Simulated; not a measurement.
# Rb2GaIrC6N6: one candidate of a structure search

Aim: relax a trial structure of Rb2GaIrC6N6 and see where it ends.

Computed with an electronic-structure code (DFT PBE, scalar-relativistic, plane waves, PAW, unless a step's input says otherwise).

### 1 Starting point

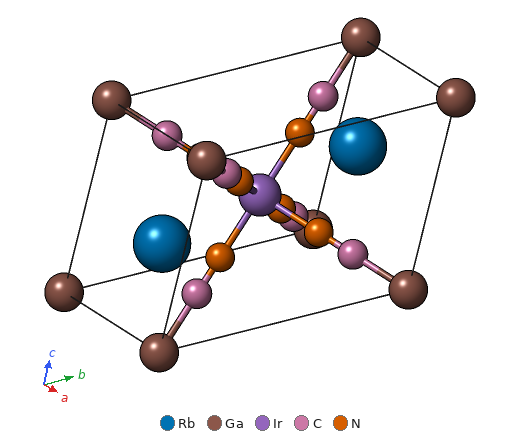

The starting structure, seen slightly off an axis (rubidium blue, gallium brown, iridium purple, carbon pink, nitrogen orange). Atoms on the faces are drawn again on the opposite ones.

Coordinates:

```cif
data_structure
_symmetry_space_group_name_H-M 'Fm-3m'
_symmetry_Int_Tables_number 225
_cell_length_a 10.1470
_cell_length_b 10.1470
_cell_length_c 10.1470
_cell_angle_alpha 90.000
_cell_angle_beta 90.000
_cell_angle_gamma 90.000
_cell_volume 1044.75
loop_
_atom_site_label
_atom_site_type_symbol
_atom_site_symmetry_multiplicity
_atom_site_Wyckoff_symbol
_atom_site_fract_x
_atom_site_fract_y
_atom_site_fract_z
_atom_site_occupancy
Rb1 Rb 8 c 0.25000 0.75000 0.75000 1
Ga1 Ga 4 a 0.00000 0.00000 0.00000 1
Ir1 Ir 4 b 0.50000 0.00000 0.00000 1
C1 C 24 e 0.18685 0.00000 0.00000 1
N1 N 24 e 0.30216 0.00000 0.00000 1
```

A structure generator made this guess: cyanide-bridged rock-salt net of two metals, 2 guest cations a cell (Fm-3m, No. 225). The dimensions are guesses.

### 2 The guess as it stands, on a coarse mesh

input.yaml

```yaml
crystal:
  lattice:
    - [0.0, 5.0735, 5.0735]
    - [5.0735, 0.0, 5.0735]
    - [5.0735, 5.0735, 0.0]
  atoms:
    - { symbol: Rb, position: [0.25, 0.25, 0.25] }
    - { symbol: Rb, position: [0.75, 0.75, 0.75] }
    - { symbol: Ga, position: [0.0, 0.0, 0.0] }
    - { symbol: Ir, position: [0.5, 0.5, 0.5], spin: 1.0 }
    - { symbol: C, position: [0.81314674, 0.18685326, 0.18685326] }
    - { symbol: C, position: [0.18685326, 0.81314674, 0.18685326] }
    - { symbol: C, position: [0.18685326, 0.18685326, 0.81314674] }
    - { symbol: C, position: [0.18685326, 0.81314674, 0.81314674] }
    - { symbol: C, position: [0.81314674, 0.18685326, 0.81314674] }
    - { symbol: C, position: [0.81314674, 0.81314674, 0.18685326] }
    - { symbol: "N", position: [0.69784173, 0.30215827, 0.30215827] }
    - { symbol: "N", position: [0.30215827, 0.69784173, 0.30215827] }
    - { symbol: "N", position: [0.30215827, 0.30215827, 0.69784173] }
    - { symbol: "N", position: [0.30215827, 0.69784173, 0.69784173] }
    - { symbol: "N", position: [0.69784173, 0.30215827, 0.69784173] }
    - { symbol: "N", position: [0.69784173, 0.69784173, 0.30215827] }
basis:
  ecutwfc: 420
kpoints:
  mp_grid: { grid: [4, 4, 4] }
hamiltonian:
  xc: pbe
scf:
  occupations: { method: gaussian, width: 0.1 }
  lower_state_search: "off"
output:
  forces: true
  stress: true
  eigenvalues: true
  populations: true
magnetization:
  spin_polarized: true
```

The run is started by

```console
$ dft run input.yaml --threads 1 --pin off --max-ram 2560MiB --backend cpu --events-out ev --progress --plain --runs-dir out
```

What it wrote (excerpt; [...] marks lines left out):

```text
Warning: RAYON_NUM_THREADS=1 ignored (pool sized by the plan → 1); use --threads N
[...]
Pseudopotentials: kind: paw
Pseudopotential: Rb, paw, valence charge 9, recommended cutoff 420 eV (normal), Rb.paw
Pseudopotential: Ga, paw, valence charge 13, recommended cutoff 420 eV (normal), Ga.paw
Pseudopotential: Ir, paw, valence charge 17, recommended cutoff 420 eV (normal), Ir.paw
Pseudopotential: C, paw, valence charge 4, recommended cutoff 420 eV (normal), C.paw
Pseudopotential: N, paw, valence charge 5, recommended cutoff 420 eV (normal), N.paw
Functional definition: PBE
[...]
Crystal: 16 atoms, lattice volume = 261.188 Å³
[...]
        0.000000      11.489332      -0.000000
       -0.000000       0.000000      11.489332
  P = ⅓ Tr σ = 11.4893 GPa (114.893 kbar)
--- Band table (eV; the first three rows and the last of 16) ---
[...]
--- Löwdin populations: 16 sites ---
  site symbol       q [e]    m [muB]
     0     Rb      8.0931     0.0000
     1     Rb      8.0931     0.0000
     2     Ga     12.5736     0.0000
     3     Ir     15.8010     0.0000
     4      C      4.1621     0.0003
     5      C      4.1621     0.0003
     6      C      4.1621     0.0003
     7      C      4.1621     0.0003
     8      C      4.1621     0.0003
     9      C      4.1621     0.0003
    10      N      5.2981     0.0003
    11      N      5.2981     0.0003
    12      N      5.2981     0.0003
    13      N      5.2981     0.0003
    14      N      5.2981     0.0003
    15      N      5.2981     0.0003
  spilling = 0.006649 (of n_electrons = 102.000000)
```

It took 1.7 min on 1 thread of Arm Neoverse N1, shared host; peak memory 0.75 GiB.

Per atom:

```
atom  Löwdin electrons
 Rb1              8.09
 Rb2              8.09
 Ga3             12.57
 Ir4             15.80
  C5              4.16
  C6              4.16
  C7              4.16
  C8              4.16
  C9              4.16
 C10              4.16
 N11              5.30
 N12              5.30
 N13              5.30
 N14              5.30
 N15              5.30
 N16              5.30
```

The Löwdin counts miss 0.68 of the 102 electrons, which the atomic orbitals do not span, so they are no charges.

From the probe: pressure 11.5 GPa, largest force 2.92 eV/Å, gap on this mesh none (metal). A cheap, loose relaxation comes first.

(Continued in part 2 of 4.)
